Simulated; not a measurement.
## Geometry relaxation, with input and output: CH6B2ClFSi (part 2 of 2)

Continued. System: CH6B2ClFSi. Method: RKS PBE-D4/STO-3G. It belongs to a series of runs on one base structure; here: end point A relaxed.

Geometry of the input (Å):
```
C  0.5648  -1.7241  0.1697
B  0.1303  -0.7477  -1.0719
Cl 0.1719  -1.4167  -2.8008
B  -0.2564  0.8464  -0.8407
F  -0.6688  1.6485  -1.9941
Si -0.4242  1.6171  0.9448
H  -0.3256  -1.7661  0.8465
H  0.8347  -2.6718  -0.2136
H  1.3792  -1.2234  0.7487
H  0.9063  1.5362  1.5969
H  -1.3950  0.8358  1.7747
H  -0.8401  3.0108  0.8737
```

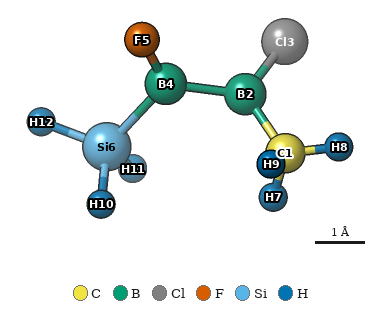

*The geometry at step 11 of the log (ball-and-stick view, seen at a tilt; atoms are numbered from 1 in the order of the input).*

## Trajectory as extended XYZ, continued
```
12
Properties=species:S:1:pos:R:3:forces:R:3 step=5 energy=-25293.98436
C     0.6693   -1.7360    0.0687   -0.1400   0.0093  -0.0773
B     0.0761   -0.7853   -1.0408    0.2289   0.0805   0.0346
Cl   -0.4321   -1.5177   -2.6101   -0.0834  -0.0385   0.0504
B    -0.1301    0.8971   -0.8524   -0.2879  -0.0220  -0.1430
F    -0.0181    1.6823   -1.9241    0.0947  -0.0041   0.1506
Si   -0.5699    1.6720    0.9363    0.1513   0.0580  -0.0039
H    -0.0434   -1.7596    0.9213    0.0306  -0.0086   0.0166
H     0.8423   -2.7760   -0.2584    0.0349   0.0007   0.0102
H     1.6118   -1.3212    0.4773    0.0207  -0.0128   0.0128
H     0.6553    1.6567    1.7286   -0.0152   0.0113   0.0398
H    -1.5431    0.8813    1.6765   -0.0222  -0.0400  -0.0654
H    -1.0410    3.0514    0.9111   -0.0124  -0.0337  -0.0253
12
Properties=species:S:1:pos:R:3:forces:R:3 step=6 energy=-25294.00402
C     0.6994   -1.7307    0.0575   -0.0281  -0.0060  -0.0263
B     0.0755   -0.7823   -1.0372   -0.0870   0.0758  -0.2018
Cl   -0.6119   -1.5425   -2.5466    0.1256   0.1695   0.4294
B    -0.0830    0.9116   -0.8542   -0.1307  -0.2071  -0.1473
F     0.1168    1.7052   -1.9050    0.0566   0.0266   0.1460
Si   -0.5844    1.6696    0.9309    0.0862  -0.0202   0.0233
H     0.0173   -1.7355    0.9382    0.0608  -0.0103  -0.0656
H     0.8421   -2.7771   -0.2666    0.0175   0.0152   0.0222
H     1.6662   -1.3318    0.4300   -0.0659  -0.0333  -0.0304
H     0.6058    1.6635    1.7835   -0.1079  -0.0038  -0.0539
H    -1.5877    0.8543    1.6094    0.0644   0.0254  -0.0765
H    -1.0791    3.0408    0.8939    0.0084  -0.0319  -0.0191
12
Properties=species:S:1:pos:R:3:forces:R:3 step=7 energy=-25294.01595
C     0.7290   -1.7299    0.0478   -0.0233   0.0586  -0.0075
B     0.0665   -0.7796   -1.0258   -0.1635   0.0950  -0.3038
Cl   -0.7507   -1.5501   -2.4744    0.2404   0.2490   0.5596
B    -0.0455    0.9192   -0.8540   -0.1260  -0.2490  -0.1176
F     0.2284    1.7246   -1.8795    0.0338  -0.0380   0.1885
Si   -0.6083    1.6655    0.9236    0.0945  -0.0514  -0.0467
H     0.0749   -1.7265    0.9522    0.1116  -0.0314  -0.1228
H     0.8461   -2.7777   -0.2841    0.0292   0.0300   0.0564
H     1.7145   -1.3384    0.3853   -0.1675  -0.0830  -0.0662
H     0.5561    1.6511    1.8121   -0.1277   0.0018  -0.0606
H    -1.6376    0.8484    1.5627    0.0924   0.0490  -0.0841
H    -1.0962    3.0384    0.8679    0.0060  -0.0307   0.0048
12
Properties=species:S:1:pos:R:3:forces:R:3 step=8 energy=-25294.03987
C     0.7601   -1.7315    0.0327    0.0424   0.1052   0.0292
B     0.0607   -0.7752   -1.0150   -0.1927   0.1502  -0.1389
Cl   -0.8847   -1.5481   -2.3709    0.1985   0.1818   0.3661
B    -0.0177    0.9225   -0.8552    0.0320  -0.1627  -0.1254
F     0.3476    1.7403   -1.8449   -0.0573  -0.1519   0.2577
Si   -0.6385    1.6627    0.9091    0.0781  -0.0422  -0.0950
H     0.1372   -1.7256    0.9613    0.1483  -0.0404  -0.1821
H     0.8534   -2.7807   -0.3084    0.0319   0.0940   0.0857
H     1.7627   -1.3476    0.3341   -0.2536  -0.1339  -0.0774
H     0.4969    1.6330    1.8315   -0.0880   0.0026  -0.0474
H    -1.6916    0.8539    1.5147    0.0607   0.0273  -0.0740
H    -1.1091    3.0413    0.8448   -0.0004  -0.0299   0.0015
12
Properties=species:S:1:pos:R:3:forces:R:3 step=9 energy=-25294.06599
C     0.7912   -1.7402    0.0122    0.0028   0.0895   0.1024
B     0.0348   -0.7665   -0.9793    0.0363   0.0868  -0.1350
Cl   -1.0316   -1.5202   -2.2446    0.1208   0.1395   0.2545
B     0.0326    0.9245   -0.8362   -0.0562  -0.0117  -0.2468
F     0.4574    1.7388   -1.8064   -0.0439  -0.2372   0.2738
Si   -0.6587    1.6741    0.8901    0.0505  -0.0917   0.0133
H     0.2146   -1.7605    0.9690    0.1061  -0.0399  -0.1579
H     0.8764   -2.7824   -0.3496   -0.0141   0.0704   0.0346
H     1.8037   -1.3637    0.2770   -0.1759  -0.0613  -0.0653
H     0.4291    1.6375    1.8677   -0.0953   0.0127  -0.0388
H    -1.7400    0.8537    1.4264    0.0623   0.0515  -0.0271
H    -1.1324    3.0498    0.8077    0.0066  -0.0086  -0.0076
12
Properties=species:S:1:pos:R:3:forces:R:3 step=10 energy=-25294.07578
C     0.8182   -1.7357   -0.0080    0.1034   0.0308  -0.0180
B     0.0508   -0.7554   -0.9821   -0.3957  -0.0654   0.1650
Cl   -1.1657   -1.4921   -2.1073    0.1118   0.0358   0.0468
B     0.0405    0.9193   -0.8404    0.6105   0.2231  -0.3623
F     0.5794    1.7326   -1.7584   -0.2865  -0.2445   0.3267
Si   -0.6800    1.6633    0.8704   -0.1355   0.0033   0.0544
H     0.2659   -1.7663    0.9591    0.0077   0.0146  -0.0974
H     0.8899   -2.7759   -0.3743   -0.0175   0.0158  -0.0182
H     1.8348   -1.3713    0.2346    0.0023  -0.0085  -0.0051
H     0.3665    1.6306    1.8886    0.0022  -0.0149  -0.0642
H    -1.7787    0.8551    1.3800   -0.0031   0.0068  -0.0102
H    -1.1444    3.0407    0.7717    0.0005   0.0030  -0.0174
12
Properties=species:S:1:pos:R:3:forces:R:3 step=11 energy=-25294.09432
C     0.8499   -1.7437   -0.0404    0.0343  -0.0446   0.0705
B     0.0026   -0.7605   -0.9358   -0.0555  -0.0617  -0.0376
Cl   -1.2761   -1.4664   -2.0029    0.0502   0.0301   0.0754
B     0.0963    0.9023   -0.7945   -0.2100  -0.1999   0.1270
F     0.7144    1.6819   -1.6654    0.1611   0.2767  -0.2174
Si   -0.7300    1.6719    0.8584    0.0733   0.0663   0.0326
H     0.3823   -1.7778    0.9704    0.0753   0.0009  -0.0717
H     0.8885   -2.7824   -0.4157   -0.0030   0.0135  -0.0114
H     1.8842   -1.3709    0.1031   -0.0711  -0.0708   0.0341
H     0.2835    1.6385    1.9075   -0.0316   0.0083   0.0347
H    -1.8630    0.8948    1.3379   -0.0041  -0.0216  -0.0341
H    -1.1556    3.0575    0.7113   -0.0188   0.0029  -0.0021
12
Properties=species:S:1:pos:R:3:forces:R:3 step=12 energy=-25294.10239
C     0.8716   -1.7656   -0.0548    0.0014  -0.0231   0.0522
B     0.0113   -0.7564   -0.9127   -0.0482  -0.0397  -0.0333
Cl   -1.3366   -1.4386   -1.9163    0.1349   0.0771   0.1117
B     0.1249    0.9094   -0.7791   -0.0434   0.0582  -0.1902
F     0.7433    1.6960   -1.6579   -0.0456  -0.0720   0.1119
Si   -0.7383    1.6900    0.8518    0.0553   0.0077   0.0729
H     0.4294   -1.8153    0.9663    0.0387  -0.0053  -0.0673
H     0.8853   -2.7972   -0.4518   -0.0140   0.0168  -0.0069
H     1.9147   -1.4163    0.0754   -0.0469  -0.0253  -0.0010
H     0.2316    1.6694    1.9439   -0.0476   0.0109  -0.0215
H    -1.8819    0.9007    1.2871    0.0108   0.0013  -0.0195
H    -1.1783    3.0691    0.6819    0.0047  -0.0066  -0.0090
12
Properties=species:S:1:pos:R:3:forces:R:3 step=13 energy=-25294.09991 accepted=F
C     0.8874   -1.7820   -0.0606   -0.0488   0.0561   0.0178
B     0.0171   -0.7483   -0.8823   -0.0168  -0.0496  -0.1305
Cl   -1.3576   -1.4039   -1.8579   -0.0194  -0.0521   0.0137
B     0.1103    0.9182   -0.7849    0.3163  -0.0093   0.1816
F     0.7659    1.6934   -1.6434   -0.1013  -0.0114  -0.0379
Si   -0.7450    1.7020    0.8480   -0.1061   0.0233  -0.0478
H     0.4649   -1.8492    0.9658    0.0088  -0.0134   0.0003
H     0.8791   -2.8050   -0.4799   -0.0178   0.0317  -0.0131
H     1.9360   -1.4503    0.0574   -0.0006   0.0079  -0.0114
H     0.2039    1.6898    1.9574   -0.0140  -0.0115  -0.0388
H    -1.8931    0.9038    1.2523   -0.0009   0.0229   0.0431
H    -1.1919    3.0766    0.6620    0.0006   0.0053   0.0231
12
Properties=species:S:1:pos:R:3:forces:R:3 step=14 energy=-25294.10523
C     0.8789   -1.7722   -0.0590   -0.0067  -0.0117   0.0029
B     0.0140   -0.7549   -0.9027   -0.0062  -0.0126  -0.0064
Cl   -1.3487   -1.4261   -1.8853    0.0395   0.0161   0.0362
B     0.1258    0.9103   -0.7782    0.0041   0.0272  -0.0422
F     0.7558    1.6937   -1.6488   -0.0266  -0.0195   0.0314
Si   -0.7431    1.6948    0.8497    0.0132   0.0042   0.0088
H     0.4470   -1.8291    0.9644    0.0161  -0.0066  -0.0174
H     0.8826   -2.8001   -0.4658   -0.0078   0.0146  -0.0028
H     1.9240   -1.4292    0.0629   -0.0133  -0.0154   0.0027
H     0.2139    1.6785    1.9510   -0.0113   0.0035  -0.0020
H    -1.8906    0.9066    1.2742   -0.0026  -0.0030  -0.0054
H    -1.1825    3.0727    0.6714    0.0016   0.0032  -0.0058
12
Properties=species:S:1:pos:R:3:forces:R:3 step=15 energy=-25294.10646
C     0.8909   -1.7850   -0.0668   -0.0136   0.0009  -0.0210
B     0.0207   -0.7519   -0.8870    0.0224  -0.0169   0.0135
Cl   -1.3690   -1.4080   -1.8393    0.0013  -0.0026   0.0007
B     0.1354    0.9131   -0.7693    0.0109   0.0206   0.0060
F     0.7680    1.6949   -1.6385   -0.0135  -0.0136   0.0083
Si   -0.7516    1.7044    0.8468   -0.0022  -0.0039  -0.0039
H     0.4754   -1.8521    0.9621    0.0001  -0.0070   0.0000
H     0.8769   -2.8072   -0.4880   -0.0045   0.0185   0.0061
H     1.9411   -1.4554    0.0429    0.0011  -0.0013  -0.0038
H     0.1855    1.6963    1.9649   -0.0046   0.0003  -0.0065
H    -1.9052    0.9156    1.2537   -0.0004   0.0039   0.0024
H    -1.1909    3.0803    0.6523    0.0030   0.0013  -0.0018
12
Properties=species:S:1:pos:R:3:forces:R:3 step=16 energy=-25294.10669
C     0.8965   -1.7916   -0.0706   -0.0136   0.0079  -0.0147
B     0.0236   -0.7516   -0.8789    0.0299  -0.0179   0.0067
Cl   -1.3733   -1.4024   -1.8242   -0.0099  -0.0034  -0.0061
B     0.1382    0.9136   -0.7630   -0.0052   0.0090   0.0160
F     0.7696    1.6941   -1.6337   -0.0011  -0.0071  -0.0009
Si   -0.7566    1.7098    0.8462   -0.0008   0.0012  -0.0020
H     0.4882   -1.8650    0.9606   -0.0015  -0.0035   0.0035
H     0.8753   -2.8105   -0.4987   -0.0017   0.0084   0.0035
H     1.9486   -1.4669    0.0336    0.0039   0.0029  -0.0032
H     0.1732    1.7048    1.9701   -0.0017  -0.0005  -0.0034
H    -1.9143    0.9249    1.2492    0.0002   0.0030   0.0007
H    -1.1919    3.0858    0.6434    0.0016  -0.0001  -0.0002
12
Properties=species:S:1:pos:R:3:forces:R:3 step=17 energy=-25294.10679
C     0.9005   -1.7954   -0.0735   -0.0050   0.0061  -0.0080
B     0.0253   -0.7530   -0.8749    0.0082  -0.0104   0.0086
Cl   -1.3764   -1.4010   -1.8160   -0.0036  -0.0014  -0.0049
B     0.1383    0.9125   -0.7581   -0.0068   0.0042   0.0130
F     0.7708    1.6915   -1.6293    0.0046   0.0002  -0.0067
Si   -0.7604    1.7139    0.8462   -0.0020  -0.0008  -0.0002
H     0.4973   -1.8725    0.9596   -0.0004   0.0013  -0.0005
H     0.8758   -2.8125   -0.5051    0.0013  -0.0019   0.0013
H     1.9536   -1.4722    0.0262    0.0011   0.0019  -0.0009
H     0.1649    1.7081    1.9736    0.0000  -0.0002  -0.0010
H    -1.9226    0.9342    1.2465    0.0005   0.0020  -0.0005
H    -1.1898    3.0911    0.6387    0.0021  -0.0011  -0.0003
```

## Results in brief

```json
{"quantity": "outcome", "value": "converged"}
{"quantity": "total energy", "value": "−25294.1068 eV"}
{"quantity": "mean-field energy", "value": "−25293.8265 eV"}
{"quantity": "largest force (length of the vector) at the end", "value": "0.016 eV/Å"}
{"quantity": "hardware", "value": "1 thread of an Arm (aarch64) CPU, shared host"}
{"quantity": "wall time", "value": "57 s"}
{"quantity": "peak memory", "value": "0.18 GiB"}
```
